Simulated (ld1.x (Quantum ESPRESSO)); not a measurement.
# Gold: generating and testing a TM potential

Task: generate the file, and judge it by its errors in other configurations, its logarithmic derivatives, its ghosts and its cutoff.

The numbers are computed with ld1.x (Quantum ESPRESSO) 7.5 (PBEsol, scalar-relativistic, spin-unpolarised reference atom).

## 1. Starting point

The settings as typed:

```
element                 : gold (Au, Z = 79)
type                    : norm-conserving Troullier–Martins (Kleinman–Bylander form)
frozen core             : [Xe] 4f14
valence charge          : 11
reference configuration : 5d10 6s1 6p0
partial waves           : 6s (bound): rc 1.90 bohr; 6p (bound, empty): rc 4.00 bohr; 5f channel at -0.15 Ry: rc 4.20 bohr; 5d (bound): rc 2.05 bohr
local potential         : the d channel
core correction         : a·sin(br)/r model core inside 1.85 bohr
```

An earlier all-electron run gives the scale for the radii.

All-electron outer shells of the reference configuration (PBEsol, scalar-relativistic, ld1.x):

```csv
shell,level (eV),outermost node (bohr),outermost maximum (bohr)
4f,-81.19,–,0.37
5p,-59.80,0.52,0.96
5d,-6.90,0.56,1.21
6s,-5.80,1.11,2.32
6p,-0.70,1.32,3.55
```

## 2. Generating the potential

The input, Au.in:

```
 &input
   title='Au', zed=79., rel=1, dft='PBESOL', iswitch=3,
   config='[Xe] 4f14 5d10 5f-2 6s1 6p0',
   nld=4, rlderiv=4.55, eminld=-3.0, emaxld=5.0, deld=0.02
 /
 &inputp
   pseudotype=2, tm=.true., lloc=2,
   nlcc=.true., rcore=1.85,
   file_pseudopw='Au.UPF', file_wfcaegen='ae.wfc', file_wfcncgen='nc.wfc', file_beta='beta', file_chi='chi'
 /
4
6S  1  0   1.00   0.00  1.90  1.90  0.0
6P  2  1   0.00   0.00  4.00  4.00  0.0
5F  4  3  -2.00  -0.15  4.20  4.20  0.0
5D  3  2  10.00   0.00  2.05  2.05  0.0
 &test
   configts(1)='5d10 6s1 6p0'
 /
```

The run is started by

```sh
$ ld1.x < Au.in > Au.out
```

What the program wrote to Au.out (without the banner and most projector matrices):

```text
     Program LD1 v.7.5
     --------------------------- All-electron run ----------------------------

     Au
     scalar relativistic calculation

     atomic number is 79.00
     dft =PBESOL   lsd =0 sic =0 latt =0  beta=0.20 tr2=1.0E-14
     Exchange-correlation= PBESOL
                           (   1   4  10   8   0   0   0)
     mesh =1279 r(mesh) = 100.03820 a.u. xmin = -7.00 dx = 0.01250
     1 Ry =  13.60569312 eV, c = 137.03599908

     n l     nl                  e(Ry)          e(Ha)          e(eV)
     1 0     1S 1( 2.00)     -5935.7576     -2967.8788    -80760.0967
     2 0     2S 1( 2.00)     -1047.3077      -523.6538    -14249.3469
     2 1     2P 1( 6.00)      -905.3791      -452.6896    -12318.3104
     3 0     3S 1( 2.00)      -247.1762      -123.5881     -3363.0041
     3 1     3P 1( 6.00)      -206.0203      -103.0101     -2803.0489
     4 0     4S 1( 2.00)       -53.6236       -26.8118      -729.5858
     4 1     4P 1( 6.00)       -40.1299       -20.0650      -545.9954
     3 2     3D 1(10.00)      -162.0761       -81.0381     -2205.1580
     5 0     5S 1( 2.00)        -7.9699        -3.9850      -108.4366
     5 1     5P 1( 6.00)        -4.3955        -2.1978       -59.8042
     4 2     4D 1(10.00)       -23.9421       -11.9710      -325.7487
     4 3     4F 1(14.00)        -5.9675        -2.9838       -81.1921
     5 2     5D 1(10.00)        -0.5072        -0.2536        -6.9013
     6 0     6S 1( 1.00)        -0.4263        -0.2131        -5.7999
     6 1     6P 1( 0.00)        -0.0516        -0.0258        -0.7020

     final scf error:  5.2E-15 reached in  36 iterations

     Etot =  -38013.230814 Ry,  -19006.615407 Ha, -517196.353070 eV

     Ekin =   42540.318734 Ry,   21270.159367 Ha,  578790.522046 eV
     Encl =  -94610.850843 Ry,  -47305.425422 Ha,-1287246.202682 eV
     Eh   =   14771.373626 Ry,    7385.686813 Ha,  200974.776560 eV
     Exc  =    -714.072330 Ry,    -357.036165 Ha,   -9715.448995 eV

     normalization and overlap integrals

     s(1S/1S) =  1.000000  <r> =   0.0169  <r2> =    0.0004  r(max) =   0.0104
     s(2S/2S) =  1.000000  <r> =   0.0711  <r2> =    0.0060  r(max) =   0.0604
     s(2P/2P) =  1.000000  <r> =   0.0643  <r2> =    0.0050  r(max) =   0.0501
     s(3S/3S) =  1.000000  <r> =   0.1839  <r2> =    0.0387  r(max) =   0.1704
     s(3P/3P) =  1.000000  <r> =   0.1852  <r2> =    0.0398  r(max) =   0.1683
     s(4S/4S) =  1.000000  <r> =   0.4071  <r2> =    0.1870  r(max) =   0.3841
     s(4P/4P) =  1.000000  <r> =   0.4337  <r2> =    0.2138  r(max) =   0.4038
     s(3D/3D) =  1.000000  <r> =   0.1677  <r2> =    0.0329  r(max) =   0.1378
     s(5S/5S) =  1.000000  <r> =   0.9266  <r2> =    0.9637  r(max) =   0.8441
     s(5P/5P) =  1.000000  <r> =   1.0729  <r2> =    1.3036  r(max) =   0.9565
     s(4D/4D) =  1.000000  <r> =   0.4585  <r2> =    0.2429  r(max) =   0.4088
     s(4F/4F) =  1.000000  <r> =   0.4987  <r2> =    0.3016  r(max) =   0.3746
     s(5D/5D) =  1.000000  <r> =   1.6192  <r2> =    3.1812  r(max) =   1.2129
     s(6S/6S) =  1.000000  <r> =   2.8452  <r2> =    9.3488  r(max) =   2.3234
     s(6P/6P) =  1.000000  <r> =   5.0741  <r2> =   31.6865  r(max) =   3.5539

     ------------------------ End of All-electron run ------------------------

     --------------------- Generating NC pseudopotential ---------------------

      Generating local pot.: lloc=2, matching radius rcloc =   2.0500

      Computing core charge for nlcc:

       r > 1.86 : true rho core
       r < 1.86 : rho core = a sin(br)/r    a=   1.36  b=   1.50

      Integrated core pseudo-charge :   2.00

      Wfc   6S  rcut= 1.879  Using Troullier-Martins method

      Wfc   6P  rcut= 3.977  Using Troullier-Martins method

      Wfc   5F  rcut= 4.181  Using Troullier-Martins method

     ------------------- End of pseudopotential generation -------------------

     [... the all-electron block is printed once more ...]


     Computing logarithmic derivative in   4.53498
     Computing logarithmic derivative in   4.53498
     Computing the partial wave expansion
     R is outside the sphere for l=    0 j= 0.00
     R is outside the sphere for l=    1 j= 0.00
       no projector for channel:   2
     R is outside the sphere for l=    3 j= 0.00

     ---------------------- Testing the pseudopotential ----------------------

     Au
     scalar relativistic calculation

     atomic number is 79.00   valence charge is 11.00
     dft =PBESOL   lsd =0 sic =0 latt =0  beta=0.20 tr2=1.0E-14
     mesh =1279 r(mesh) = 100.03820 xmin = -7.00 dx = 0.01250

     n l     nl             e AE (Ry)        e PS (Ry)    De AE-PS (Ry)
     3 2     5D   1(10.00)       -0.50724       -0.50724        0.00000
     1 0     6S   1( 1.00)       -0.42628       -0.42628       -0.00000
     2 1     6P   1( 0.00)       -0.05160       -0.05160       -0.00000

     eps = 6.2E-15  iter = 17

     Etot =  -38013.230814 Ry,  -19006.615407 Ha, -517196.353070 eV
     Etotps =   -68.606785 Ry,     -34.303393 Ha,    -933.442863 eV

     Ekin =      49.095765 Ry,      24.547883 Ha,     667.981918 eV
     Encl =    -169.301652 Ry,     -84.650826 Ha,   -2303.466328 eV
     Ehrt =      64.109466 Ry,      32.054733 Ha,     872.253725 eV
     Ecxc =     -13.130916 Ry,      -6.565458 Ha,    -178.655216 eV
     (Ecc =      -1.424838 Ry,      -0.712419 Ha,     -19.385905 eV)
     Epseu=       0.620552 Ry,       0.310276 Ha,       8.443038 eV

     ---------------------- End of pseudopotential test ----------------------
```

It took 2.2 s on 1 thread of Neoverse-V1, shared host. This counts the later configuration tests of the new file too.

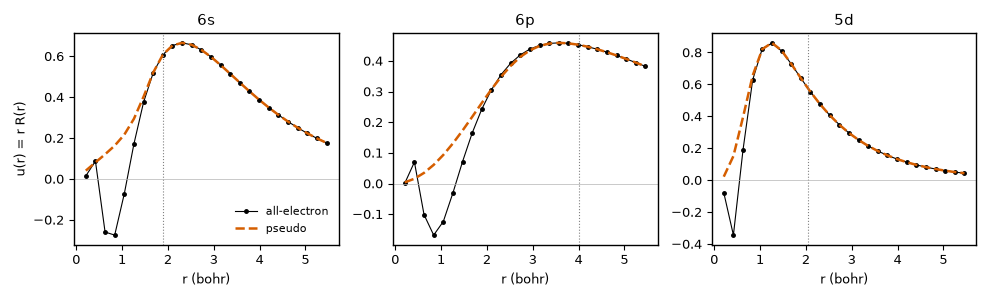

Bound waves of the atom and their pseudo partners (6s, 6p, 5d), with the matching radii dotted. The curves join 26 sampled radii, too few to resolve the innermost nodes.

(Continued in part 2 of 2.)
